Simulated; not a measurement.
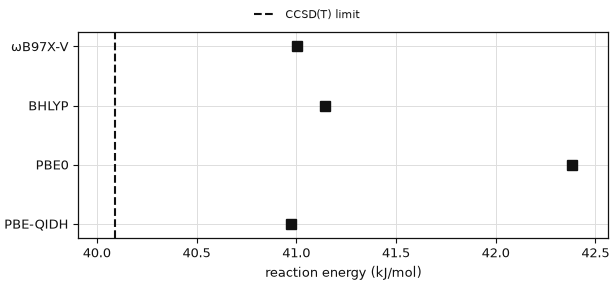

Electronic reaction energy of SiBr₂Cl₂ (Cl[Si](Cl)(Br)Br) + BHOCl₂ (OB(Cl)Cl) → SiHOBr₂Cl (O[Si](Cl)(Br)Br) + BCl₃ (ClB(Cl)Cl) (SMILES in brackets) at several levels (functionals in def2-TZVPP unless a basis is named), isolated molecules at PBE0-D4 triple-zeta geometries, minima by their frequencies, no zero-point or thermal terms. The line is frozen-core CCSD(T) at the basis limit (MP2 extrapolated from triple and quadruple zeta, plus CCSD(T) less MP2 in a smaller set). PBE-QIDH holds a correlation term that converges slowly with the basis, so part of the distance to the limit is basis error. No dispersion term is added to BHLYP, PBE0 and PBE-QIDH.

**What range do the values span, the line included?**

From 40.1 kJ/mol (CCSD(T) limit) to 42.4 kJ/mol (PBE0).

**Give the values.**

```
        level  kJ/mol  less CCSD(T) limit
      ωB97X-V    41.0                 0.9
        BHLYP    41.1                 1.1
         PBE0    42.4                 2.3
     PBE-QIDH    41.0                 0.9
CCSD(T) limit    40.1                 0.0
```

Known limits of this run: no scalar relativity up to krypton; outer-core shells are correlated without core-valence functions, which makes the correlated values less sure.
